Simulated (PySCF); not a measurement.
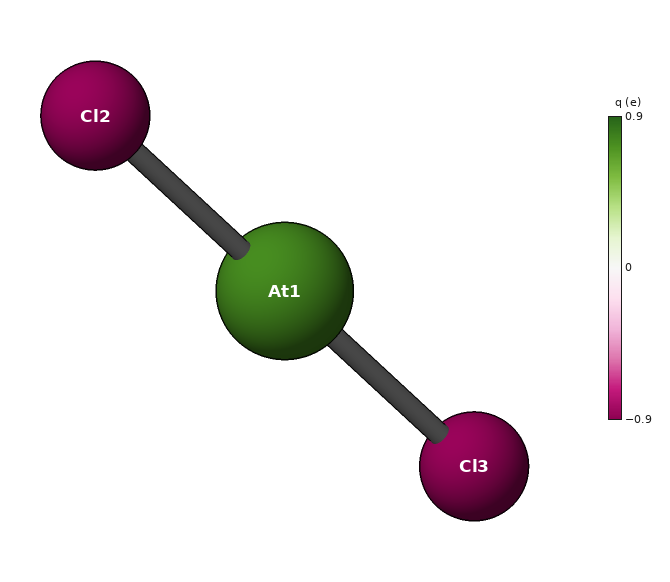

Atoms are coloured by their atomic polar tensor charges. Charge −1, singlet. The geometry was computed by an optimisation with PBE0/def2-TZVPD with core potentials. Level of theory: RKS-based PBE0, At def2-TZVPD with ECP60, Cl def2-TZVPD; scalar-relativistic core potentials; density fitting (PySCF 2.14.0).

Give the atomic polar tensor charges atom by atom.

```tsv
atom	value (e)
At1	0.76
Cl2	−0.88
Cl3	−0.88
```

The PySCF run behind this (3 atoms in its input) took 28 s of wall time on 2 threads of Arm Neoverse V2. The host was shared with other jobs, which can slow a run.
